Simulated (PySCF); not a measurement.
C₈H₆S (benzo[b]thiophene), SMILES c1ccc2sccc2c1, geometry in Å:

```xyz
15

C     -1.7650    -0.6885     0.1539
C     -1.9941     0.6902     0.0020
C     -0.9357     1.5849    -0.0668
C      0.3660     1.0811     0.0183
S      1.8487     1.9876    -0.0438
C      2.7847     0.5409     0.1366
C      2.0258    -0.5831     0.2387
C      0.6178    -0.3046     0.1731
C     -0.4750    -1.1871     0.2390
H     -2.6152    -1.3725     0.2049
H     -3.0186     1.0639    -0.0628
H     -1.1149     2.6557    -0.1847
H      3.8723     0.6100     0.1562
H      2.4421    -1.5844     0.3570
H     -0.2996    -2.2590     0.3571
```

Simulated rotational absorption lines between 2 and 20 GHz at 5 K: rigid rotor with the equilibrium constants and dipole of one optimised conformer (PBE0-D3(BJ)/def2-SVP, PySCF), commonest isotopes; no centrifugal distortion, hyperfine structure, internal rotation or nuclear-spin weights; lines within 1 MHz of each other are summed. Lines of different type are drawn apart.

> What are the rotational constants, and what kind of rotor is it?

Rotational constants A, B, C = 3.155, 1.308, 0.9248 GHz; Ray's κ = −0.66, an asymmetric top on the prolate side.

> Assign the strongest lines, as J(Ka,Kc).

```
  GHz     upper   lower  type  relative intensity
19.45  10(1,10)  9(0,9)     b                1.00
19.40  10(0,10)  9(1,9)     b                0.99
17.63    9(1,9)  8(0,8)     b                0.87
17.52    9(0,9)  8(1,8)     b                0.86
15.83    8(1,8)  7(0,7)     b                0.71
15.63    8(0,8)  7(1,7)     b                0.69
```

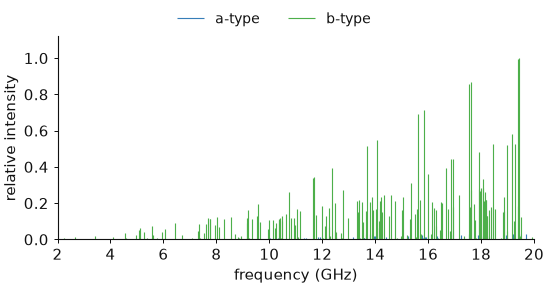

Caveats: coarse grid, loose stop and no frequency check, small forces are noise and the end may be a saddle.

The PBE0-D3(BJ)/def2-SVP geometry optimisation behind this (15 atoms in its input) took 2 min of wall time on one thread of Arm Neoverse N1, with a peak memory of 0.65 GiB. The host was shared, so the time is rough.
